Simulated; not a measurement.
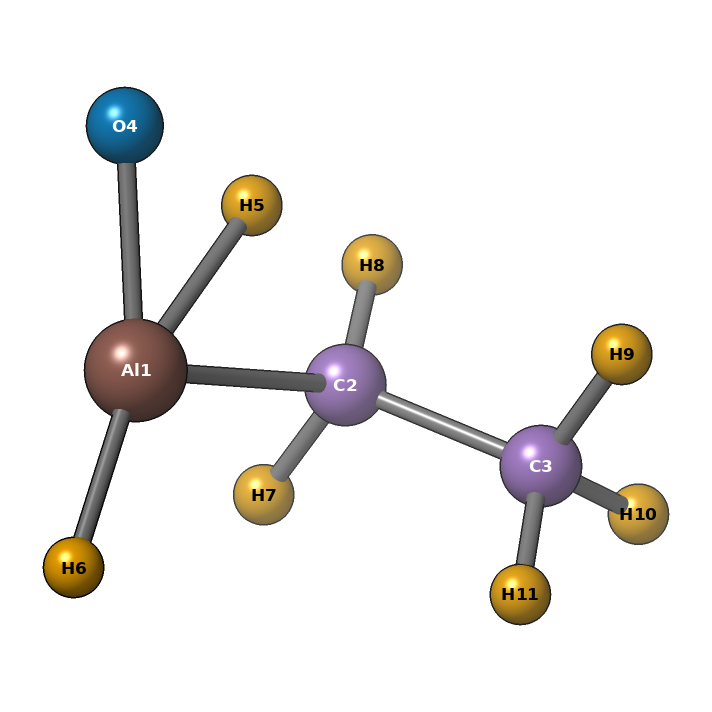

Figure made from data computed with an electronic-structure code.

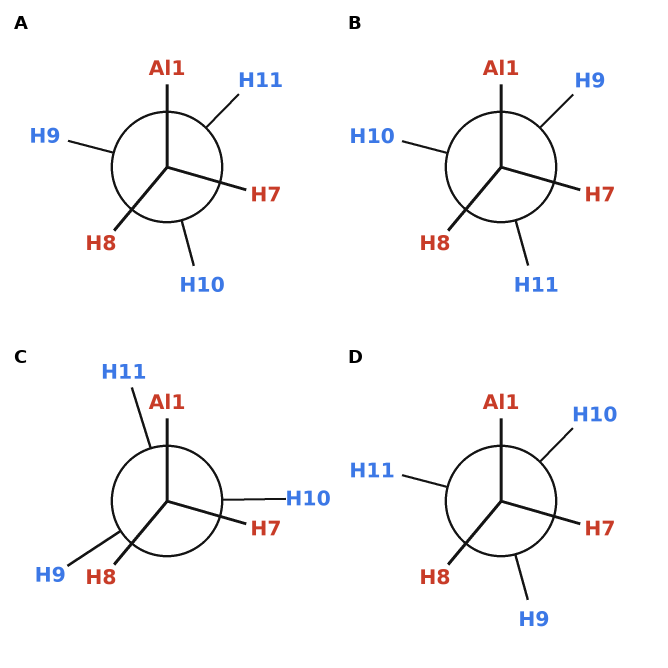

Distant atoms are faded towards the background colour. Bonds that would overlap in a projection are set slightly apart. Geometry: start.

> Which Newman projection shows the view along C2–C3, with C2 in front?

A. The torsion angle Al1–C2–C3–H9 is −75°, synclinal (gauche).

The PBE0-D4/def2-SVP run behind this (11 atoms in its input) needed 76 s of wall time on 4 threads of AMD EPYC. The host was shared, and the program was a development build.
